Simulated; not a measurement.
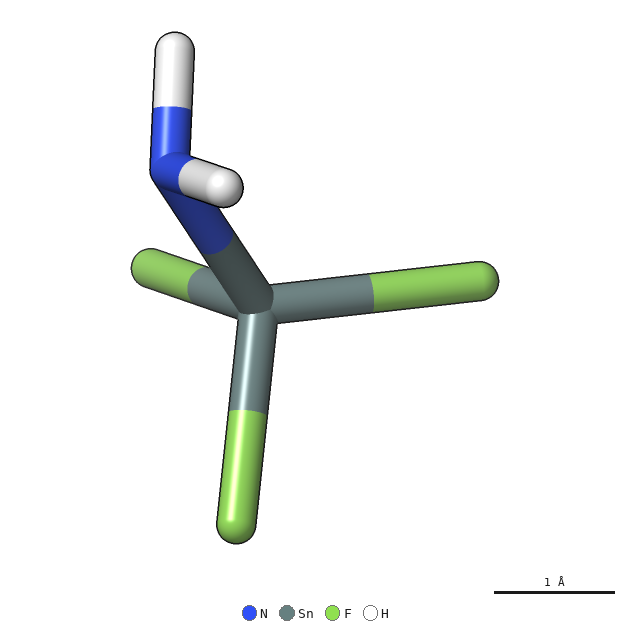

The picture shows the input geometry.

Input file:

```yaml
crystal:
  periodic: [false, false, false]
  atoms:
    - {symbol: N, position_ang: [-0.459711, 1.075236, 0.625189]}
    - {symbol: Sn, position_ang: [0.373931, -0.508603, -0.224946]}
    - {symbol: F, position_ang: [0.825179, -1.795531, 1.082029]}
    - {symbol: F, position_ang: [-0.645295, -1.458482, -1.512232]}
    - {symbol: F, position_ang: [1.955587, -0.016043, -1.132270]}
    - {symbol: H, position_ang: [-0.701935, 1.795610, -0.044379]}
    - {symbol: H, position_ang: [-1.286455, 0.839713, 1.160911]}
basis:
  gaussian: {orbitals: def2-SVP}
hamiltonian: {xc: {name: revPBE}, dispersion: d4}
md: {timestep: 1 fs, n_steps: 20, ensemble: nve, temperature: 1500, initial_velocities: maxwell_boltzmann, seed: 445}
```

It was started with:

```sh
dft run in.yaml --threads 4 --pin off --events-out ev --progress --plain --max-ram 10444MiB
```

Output (its end):

```
mean field -15496.72687229 eV, -569.4942084980 hartree, gradient 1.2e-5 eV, S^2 0.000000; 1 other end points of the search recorded, 0 dependent functions left out
the calculation of the forces begins
reference -15496.72692325 eV, -569.4942103708 hartree; 29, 29 occupied and 63, 63 virtual orbitals, 1023 factors
md step    20: t =    20.00 fs  T =  1378.6 K  F+E_penalty+E_count = -15497.06644080 eV  E_kin = 0.890959 eV  conserved = -15496.17548161 eV  (29 SCF iters, 5 dispersion substeps)
Total energy: -15497.06649176 eV, -569.5066892831 hartree
Atom 0 at    -0.683679     1.104767     0.630599 Å, force    -0.216376    -2.049758     0.819627 eV/Å
Atom 1 at     0.373613    -0.511660    -0.211780 Å, force     0.335167    -0.224750    -1.787561 eV/Å
Atom 2 at     0.836018    -1.788703     1.198695 Å, force    -0.042321     0.079287    -0.140858 eV/Å
Atom 3 at    -0.660530    -1.455852    -1.640566 Å, force     0.536858     0.464319     0.927057 eV/Å
Atom 4 at     2.046355    -0.028155    -1.260326 Å, force    -1.197390    -0.273809     0.921222 eV/Å
Atom 5 at     0.024410     1.794257     0.487106 Å, force     1.045962     1.694395    -0.322963 eV/Å
Atom 6 at    -0.491017     0.840746     1.637217 Å, force    -0.461900     0.310316    -0.416524 eV/Å
Dipole moment:    -0.067148     0.551762     0.524156 e Å
```

Self-consistency was reached.

A run of the calculation behind this (7 atoms in its input) took 17 s of wall time on 4 threads of Arm Neoverse V2. The host was shared with other jobs. The program was a development build.
